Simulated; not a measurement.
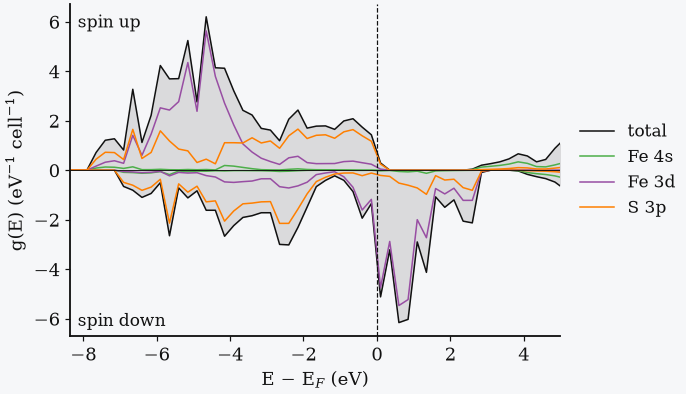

Density of states of LiFe2S3, space group P-3m1, 6 atoms in the cell, a structure borrowed from another compound. Level of theory: DFT with r2SCAN, PAW plane waves, spin-polarised, 7×7×3 k mesh, 500 eV cutoff, Fermi-Dirac smearing of 0.012 eV. Energies are counted from the Fermi level. The partial curves are projected on Löwdin-orthogonalised atomic shells. Spin-down states are drawn negative.

It is a metal. The density of states at the Fermi level is about 4.1 per eV and cell (mean within 0.25 eV), or 0.68 per atom. By projected weight, the states within 0.3 eV of the Fermi level are Fe 3d (75 %) and S 3p (20 %). At the Fermi level spin up gives about 0.86 and spin down about 3.2 states per eV, a polarisation (up − down)/(up + down) of about −0.6. The two spin channels differ: the cell has a net moment of 8.7 μB, with spin up in the majority.

This magnetic state lies 41 meV an atom above the lowest one found. The structure was built from a prototype or by substitution, so it need not be a known phase.

Cost: the run behind this (6 atoms in its input) took 14 min (wall time) on one thread (processor not recorded). The command was `dft run input.yaml --threads 1 --pin off --max-ram 2560MiB --backend cpu --events-out ev --progress --plain --runs-dir out`. The program was a development build.
